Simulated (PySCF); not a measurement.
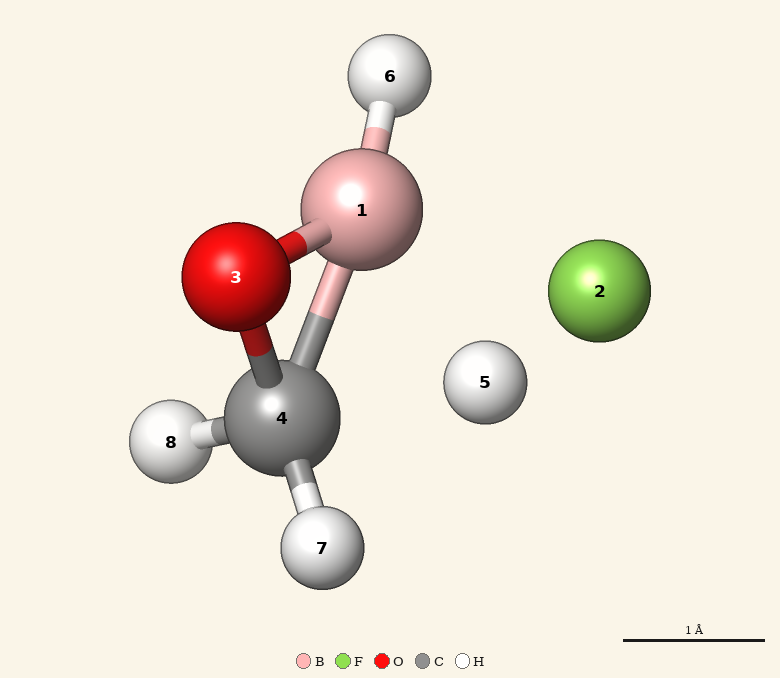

(Drawn from a calculation with PySCF.)

Geometry: start.

List the bonds and their lengths.

| bond | length (Å) |
| --- | --- |
| B1–O3 | 1.330 |
| B1–C4 | 1.599 |
| B1–H6 | 1.153 |
| O3–C4 | 1.448 |
| C4–H7 | 1.091 |
| C4–H8 | 1.086 |

Timing: a run of the PBE0-D4/def2-SVP calculation behind this (8 atoms in its input) needed 50 s on 4 threads of Arm Neoverse V2. The host was shared, so the time is rough.
